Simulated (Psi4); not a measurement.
**GeF₂: property calculation**

- system: GeF₂, SMILES [F][Ge][F]
- method: OMP2/cc-pVDZ, RHF (Psi4 1.11)

The run did not end well. The geometry comes from this level: PBE0-D4/def2-TZVP.

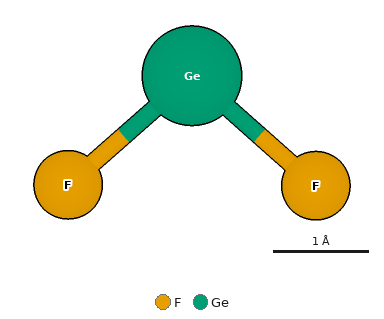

Figure 1. The input geometry (ball-and-stick view, seen on its broad side). Sticks mark near contacts.

Input (input.in)
```
memory 1600 mb

molecule {
  0 1
  F     -0.675900    -1.101800    -0.497500
  Ge     0.637500    -0.295200     0.320200
  F      0.027600     1.332100     0.164100
}

set basis cc-pVDZ
set scf_type df
set freeze_core true
set mp2_type df

e, wfn = energy("omp2", return_wfn=True)
oeprop(wfn, "QUADRUPOLE", "MBIS_CHARGES")
```

Run as:
```bash
psi4 input.in input.out -n 1
```

The program's output
```
Psi4 1.11 release

    For method 'OMP2', SCF Algorithm Type (re)set to DISK_DF.

   => Loading Basis Set <=

    Name: CC-PVDZ
    Role: ORBITAL
    Keyword: BASIS

         ---------------------------------------------------------
                                   SCF
                              RHF Reference
                        1 Threads,   1525 MiB Core
         ---------------------------------------------------------

  ==> Geometry <==

    Molecular point group: cs
    Full point group: Cs

    Geometry (in Angstrom), charge = 0, multiplicity = 1:

       Center              X                  Y                   Z               Mass
    ------------   -----------------  -----------------  -----------------  -----------------
         F           -1.179438767877    -0.950421019536     0.000000000000    18.998403162730
         GE           0.365695937142    -0.139979687084     0.000000000000    73.921177761000
         F           -0.243453153324     1.495070127320     0.000000000000    18.998403162730

  Running in cs symmetry.

  Rotational constants: A =      0.50496  B =      0.25883  C =      0.17112 [cm^-1]
  Rotational constants: A =  15138.21072  B =   7759.39511  C =   5129.94062 [MHz]
  Nuclear repulsion =  191.062717603408373

  Charge       = 0
  Multiplicity = 1
  Electrons    = 50
  Nalpha       = 25
  Nbeta        = 25

  ==> Algorithm <==

  SCF Algorithm Type is DISK_DF.
  DIIS enabled.
  MOM disabled.
  Fractional occupation disabled.
  Guess Type is SAD.
  Energy threshold   = 1.00e-08
  Density threshold  = 1.00e-08
  Integral threshold = 1.00e-12

  ==> Primary Basis <==

  Basis Set: CC-PVDZ
    Blend: CC-PVDZ
    Number of shells: 23
    Number of basis functions: 55
    Number of Cartesian functions: 59
    Spherical Harmonics?: true
    Max angular momentum: 2

   => Loading Basis Set <=

    Name: (CC-PVDZ AUX)
    Role: JKFIT
    Keyword: DF_BASIS_SCF

  ==> Integral Setup <==

  ==> DiskDFJK: Density-Fitted J/K Matrices <==

    J tasked:                  Yes
    K tasked:                  Yes
    wK tasked:                  No
    Integrals threads:           1
    Memory [MiB]:             1144
    Algorithm:                Core
    Integral Cache:           SAVE
    Schwarz Cutoff:          1E-12
    Fitting Condition:       1E-10

   => Auxiliary Basis Set <=

  Basis Set: (CC-PVDZ AUX)
    Blend: CC-PVDZ-JKFIT
    Number of shells: 95
    Number of basis functions: 311
    Number of Cartesian functions: 371
    Spherical Harmonics?: true
    Max angular momentum: 3

  Minimum eigenvalue in the overlap matrix is 5.7005825657E-02.
  Reciprocal condition number of the overlap matrix is 2.0611428836E-02.
    Using symmetric orthogonalization.

  ==> Pre-Iterations <==

  SCF Guess: Superposition of Atomic Densities via on-the-fly atomic UHF (no occupation information).

   -------------------------
    Irrep   Nso     Nmo
   -------------------------
     A'        39      39
     A"        16      16
   -------------------------
    Total      55      55
   -------------------------

  ==> Iterations <==

                           Total Energy        Delta E     RMS |[F,P]|

   @DF-RHF iter SAD: -2268.86629891867778   -2.26887e+03   0.00000e+00
   @DF-RHF iter   1: -2273.44401135552744   -4.57771e+00   2.09591e-02 DIIS/ADIIS
   @DF-RHF iter   2: -2273.74500012955059   -3.00989e-01   4.38413e-03 DIIS/ADIIS
   @DF-RHF iter   3: -2273.75515254760103   -1.01524e-02   9.47516e-04 DIIS/ADIIS
   @DF-RHF iter   4: -2273.75579644541767   -6.43898e-04   3.45324e-04 DIIS/ADIIS
   @DF-RHF iter   5: -2273.75589683665839   -1.00391e-04   4.09799e-05 DIIS
   @DF-RHF iter   6: -2273.75589946668015   -2.63002e-06   7.88112e-06 DIIS
   @DF-RHF iter   7: -2273.75589959591389   -1.29234e-07   1.88346e-06 DIIS
   @DF-RHF iter   8: -2273.75589960321895   -7.30506e-09   3.31531e-07 DIIS
   @DF-RHF iter   9: -2273.75589960350226   -2.83308e-10   5.87614e-08 DIIS
   @DF-RHF iter  10: -2273.75589960350999   -7.73070e-12   1.32019e-08 DIIS
   @DF-RHF iter  11: -2273.75589960351090   -9.09495e-13   4.66983e-09 DIIS
  Energy and wave function converged.

  ==> Post-Iterations <==

    Orbital Energies [Eh]
    ---------------------

    Doubly Occupied:

       1Ap  -405.405429     2Ap   -52.301975     1App  -46.390981
       3Ap   -46.389991     4Ap   -46.389383     5Ap   -26.270517
       6Ap   -26.270500     7Ap    -7.306004     2App   -5.279223
       8Ap    -5.276321     9Ap    -5.272892    10Ap    -1.658021
      11Ap    -1.649316     3App   -1.636749     4App   -1.632404
      12Ap    -1.628481    13Ap    -1.550395    14Ap    -1.518273
      15Ap    -0.754358    16Ap    -0.655924    17Ap    -0.644763
       5App   -0.635227     6App   -0.610550    18Ap    -0.599934
      19Ap    -0.431343

    Virtual:

       7App    0.019164    20Ap     0.124703    21Ap     0.171283
      22Ap     0.362591     8App    0.427464    23Ap     0.494896
      24Ap     0.501731     9App    0.591907    10App    0.597694
      25Ap     0.652485    26Ap     0.676903    27Ap     0.851322
      28Ap     1.544596    11App    1.548369    29Ap     1.559027
      12App    1.601887    30Ap     1.644063    31Ap     1.652196
      32Ap     2.454539    33Ap     2.547250    34Ap     3.979449
      13App    3.997849    14App    4.001022    35Ap     4.004344
      36Ap     4.009005    15App    4.033948    16App    4.045147
      37Ap     4.094449    38Ap     4.179924    39Ap     4.194603

    Final Occupation by Irrep:
             Ap   App
    DOCC [    19,    6 ]
    NA   [    19,    6 ]
    NB   [    19,    6 ]

  @DF-RHF Final Energy: -2273.75589960351090

   => Energetics <=

    Nuclear Repulsion Energy =            191.0627176034083732
    One-Electron Energy =               -3553.3193227864394430
    Two-Electron Energy =                1088.5007055795199449
    Total Energy =                      -2273.7558996035108976

Computation Completed

Properties will be evaluated at   0.000000,   0.000000,   0.000000 [a0]

Properties computed using the SCF density matrix

 Multipole Moments:

 ------------------------------------------------------------------------------------
     Multipole            Electronic (a.u.)      Nuclear  (a.u.)        Total (a.u.)
 ------------------------------------------------------------------------------------

 L = 1.  Multiply by 2.5417464519 to convert [e a0] to [Debye]
 Dipole X            :          3.1245339           -2.0857990            1.0387349
 Dipole Y            :         -1.1960858            0.7983941           -0.3976917
 Dipole Z            :          0.0000000            0.0000000            0.0000000
 Magnitude           :                                                    1.1122629

 ------------------------------------------------------------------------------------

	total time  =          2 seconds =       0.03 minutes

  A requested method does not make use of molecular symmetry: further calculations in C1 point group.

  Constructing Basis Sets for DFOCC...

   => Loading Basis Set <=

    Name: (CC-PVDZ AUX)
    Role: JKFIT
    Keyword: DF_BASIS_SCF

   => Loading Basis Set <=

    Name: (CC-PVDZ AUX)
    Role: RIFIT
    Keyword: DF_BASIS_CC

  Module DFOCC Options:
  ----------------------------------------------------------------------------
  ACTIVE                        => (empty)
  BASIS_RELATIVISTIC            => (empty)
  BENCH                         => (empty)
  CC_DIIS_MAX_VECS              => (empty)
  CC_DIIS_MIN_VECS              => (empty)
  CC_LAMBDA                     => (empty)
  CC_MAXITER                    => (empty)
  CC_TYPE                       => (empty)
  CHOLESKY                      => FALSE           !
  CHOLESKY_TOLERANCE            => (empty)
  CI_TYPE                       => (empty)
  COMPUT_S2                     => (empty)
  CUBEPROP_BASIS_FUNCTIONS      => (empty)
  CUBEPROP_FILEPATH             => (empty)
  CUBEPROP_ISOCONTOUR_THRESHOLD => (empty)
  CUBEPROP_ORBITALS             => (empty)
  CUBEPROP_TASKS                => (empty)
  CUBIC_BASIS_TOLERANCE         => (empty)
  CUBIC_BLOCK_MAX_POINTS        => (empty)
  CUBIC_GRID_OVERAGE            => (empty)
  CUBIC_GRID_SPACING            => (empty)
  CUTOFF                        => (empty)
  DDX                           => (empty)
  DEBUG                         => (empty)
  DERTYPE                       => (empty)
  DF_BASIS_CC                   => (empty)
  DIE_IF_NOT_CONVERGED          => (empty)
  DKH_ORDER                     => (empty)
  DOCC                          => (empty)
  DO_DIIS                       => (empty)
  DO_LEVEL_SHIFT                => (empty)
  DO_SCS                        => FALSE           !
  DO_SOS                        => FALSE           !
  E3_SCALE                      => (empty)
  EKT_IP                        => (empty)
  EXTERNAL_POTENTIAL_SYMMETRY   => (empty)
  E_CONVERGENCE                 => 1e-06           !
  FREEZE_CORE                   => TRUE            !
  FREEZE_CORE_POLICY            => (empty)
  FROZEN_DOCC                   => (empty)
  FROZEN_UOCC                   => (empty)
  HESS_TYPE                     => (empty)
  INTEGRAL_CUTOFF               => (empty)
  INTEGRAL_PACKAGE              => (empty)
  LEVEL_SHIFT                   => (empty)
  LINEQ_SOLVER                  => (empty)
  LITERAL_CFOUR                 => (empty)
  LS_THC_BASIS_TOLERANCE        => (empty)
  LS_THC_DF                     => (empty)
  LS_THC_PRUNING_SCHEME         => (empty)
  LS_THC_RADIAL_POINTS          => (empty)
  LS_THC_SPHERICAL_POINTS       => (empty)
  LS_THC_S_EPSILON              => (empty)
  LS_THC_WEIGHTS_TOLERANCE      => (empty)
  MAT_NUM_COLUMN_PRINT          => (empty)
  MAX_MOGRAD_CONVERGENCE        => (empty)
  MAX_RADIAL_MOMENT             => (empty)
  MBIS_D_CONVERGENCE            => (empty)
  MBIS_MAXITER                  => (empty)
  MBIS_PRUNING_SCHEME           => (empty)
  MBIS_RADIAL_POINTS            => (empty)
  MBIS_SPHERICAL_POINTS         => (empty)
  MOLDEN_WITH_VIRTUAL           => (empty)
  MOLDEN_WRITE                  => (empty)
  MO_DIIS_NUM_VECS              => (empty)
  MO_MAXITER                    => (empty)
  MO_STEP_MAX                   => (empty)
  MP2_AMP_TYPE                  => (empty)
  MP2_OS_SCALE                  => (empty)
  MP2_SOS_SCALE                 => (empty)
  MP2_SOS_SCALE2                => (empty)
  MP2_SS_SCALE                  => (empty)
  MP2_TYPE                      => DF              !
  MP_TYPE                       => (empty)
  NAT_ORBS                      => FALSE           !
  NUM_FROZEN_DOCC               => (empty)
  NUM_FROZEN_UOCC               => (empty)
  NUM_GPUS                      => (empty)
  OCC_ORBS_PRINT                => (empty)
  OEPROP                        => (empty)
  OO_SCALE                      => (empty)
  OPT_METHOD                    => (empty)
  ORBITAL_OPTIMIZER_PACKAGE     => (empty)
  ORB_OPT                       => TRUE            !
  ORB_RESP_SOLVER               => (empty)
  ORTH_TYPE                     => (empty)
  PARENT_SYMMETRY               => (empty)
  PCG_BETA_TYPE                 => (empty)
  PCG_CONVERGENCE               => (empty)
  PCG_MAXITER                   => (empty)
  PCM                           => (empty)
  PE                            => (empty)
  PPL_TYPE                      => (empty)
  PRINT                         => (empty)
  PRINT_NOONS                   => (empty)
  PROPERTIES                    => (empty)
  PROPERTIES_ORIGIN             => (empty)
  PUREAM                        => (empty)
  QCHF                          => (empty)
  QC_MODULE                     => (empty)
  RAS1                          => (empty)
  RAS2                          => (empty)
  RAS3                          => (empty)
  RAS4                          => (empty)
  READ_SCF_3INDEX               => (empty)
  REGULARIZATION                => (empty)
  REG_PARAM                     => (empty)
  RELATIVISTIC                  => (empty)
  REMP_A                        => (empty)
  RESTRICTED_DOCC               => (empty)
  RESTRICTED_UOCC               => (empty)
  RMS_MOGRAD_CONVERGENCE        => (empty)
  R_CONVERGENCE                 => (empty)
  SCF_TYPE                      => DISK_DF         !
  SCREENING                     => (empty)
  SCS_TYPE                      => (empty)
  SOCC                          => (empty)
  SOS_TYPE                      => (empty)
  TRIPLES_IABC_TYPE             => (empty)
  WFN                           => (empty)
  WFN_TYPE                      => DF-OMP2         !
  WRITER_FILE_LABEL             => (empty)
  ZORA_BASIS_TOLERANCE          => (empty)
  ZORA_NR_DEBUG                 => (empty)
  ZORA_PRUNING_SCHEME           => (empty)
  ZORA_RADIAL_POINTS            => (empty)
  ZORA_SPHERICAL_POINTS         => (empty)

	Warning: cc_lambda option is changed to TRUE
	For this residual convergence, default PCG convergence is:     1.00e-07
	For this energy convergence, default RMS orbital gradient is:     3.16e-07
	For this energy convergence, default MAX orbital gradient is:     2.00e-06

 ==============================================================================
 ==============================================================================
 ==============================================================================

                      DF-OMP2 (DF-OO-MP2)

 ==============================================================================
 ==============================================================================
 ==============================================================================

	MO Hessian type is changed to 'APPROX_DIAG'
	MO spaces...

	 FC   OCC   VIR   FV
	----------------------
	 11   14    30    0
	Reading DF integrals from disk ...
	Number of basis functions in the DF-HF basis: 311
	Number of basis functions in the DF-CC basis: 226

	Minimum required memory for amplitudes:      4.04 MB

	Computing DF-MP2 energy using SCF MOs (Canonical DF-MP2)...
	=======================================================================
	Nuclear Repulsion Energy (a.u.)    :   191.06271760340837
	DF-HF Energy (a.u.)                : -2273.75589960351090
	REF Energy (a.u.)                  : -2273.75589960351090
	DF-MP2 Correlation Energy (a.u.)   :    -0.47098875062401
	DF-MP2 Total Energy (a.u.)         : -2274.22688835413510
	=======================================================================

	Number of independent-pairs: 904

 ==============================================================================
 ================ Performing DF-OMP2 iterations... ============================
 ==============================================================================
	            Minimizing DF-MP2-L Functional
	            ------------------------------
 Iter       E_total           DE           RMS MO Grad      MAX MO Grad      RMS T2
 ----    ---------------    ----------     -----------      -----------     ----------
	successfully fired up coupled DIIS...
   1     -2274.2346864915     -7.80e-03       2.11e-03         2.48e-02        3.73e-05
   2     -2274.2363202545     -1.63e-03       8.84e-04         1.91e-02        1.73e-05
   3     -2274.2368599139     -5.40e-04       6.22e-04         8.44e-03        9.85e-06
   4     -2274.2370916457     -2.32e-04       1.94e-04         3.52e-03        2.98e-06
   5     -2274.2371334494     -4.18e-05       1.08e-04         1.41e-03        6.10e-07
   6     -2274.2371435232     -1.01e-05       8.98e-05         1.20e-03        1.70e-07
   7     -2274.2371548907     -1.14e-05       7.10e-05         8.62e-04        2.62e-07
   8     -2274.2371678273     -1.29e-05       4.19e-05         6.01e-04        2.63e-07
   9     -2274.2371722641     -4.44e-06       2.86e-05         5.57e-04        1.05e-07
  10     -2274.2371730765     -8.12e-07       2.73e-05         5.47e-04        3.23e-08
[... 80 lines of further cycles ...]
  91     -2274.2372474684     -1.60e-09       5.94e-07         1.31e-05        5.74e-10
  92     -2274.2372474698     -1.35e-09       5.83e-07         1.29e-05        5.76e-10
  93     -2274.2372474718     -2.08e-09       5.60e-07         1.25e-05        7.76e-10
  94     -2274.2372474730     -1.20e-09       5.48e-07         1.21e-05        5.21e-10
  95     -2274.2372474740     -9.76e-10       5.35e-07         1.17e-05        5.99e-10
  96     -2274.2372474748     -7.94e-10       5.28e-07         1.14e-05        5.29e-10
  97     -2274.2372474759     -1.14e-09       5.17e-07         1.10e-05        7.20e-10
  98     -2274.2372474786     -2.69e-09       4.91e-07         1.01e-05        1.20e-09
  99     -2274.2372474819     -3.25e-09       4.59e-07         8.88e-06        1.39e-09
 100     -2274.2372474860     -4.11e-09       4.22e-07         7.03e-06        7.75e-10

 ======================== DF-OMP2 IS NOT CONVERGED IN 100 ITERATIONS ==========

RuntimeError:
Fatal Error: DF-OCC iterations did not converge

Printing out the relevant lines from the Psithon --> Python processed input file:
    core.IO.set_default_namespace("")
    core.set_global_option("BASIS", "cc-pVDZ")
    core.set_global_option("SCF_TYPE", "df")
    core.set_global_option("FREEZE_CORE", "true")
    core.set_global_option("MP2_TYPE", "df")
--> e, wfn = energy("omp2", return_wfn=True)
    oeprop(wfn, "QUADRUPOLE", "MBIS_CHARGES")

!----------------------------------------------------------------------------------!
!                                                                                  !
! Fatal Error: DF-OCC iterations did not converge                                  !
!                                                                                  !
!----------------------------------------------------------------------------------!

    Psi4 run time: 0:00:28.48
```

What the run reported

- outcome: not converged
- hardware: 1 thread of Intel Xeon @ 2.50GHz (Skylake/Cascade Lake), 64 GiB of memory available, shared host
- wall time: 30 s
- peak memory: 0.34 GiB

The run did not converge: “Fatal Error: DF-OCC iterations did not converge” Its last values are not results.
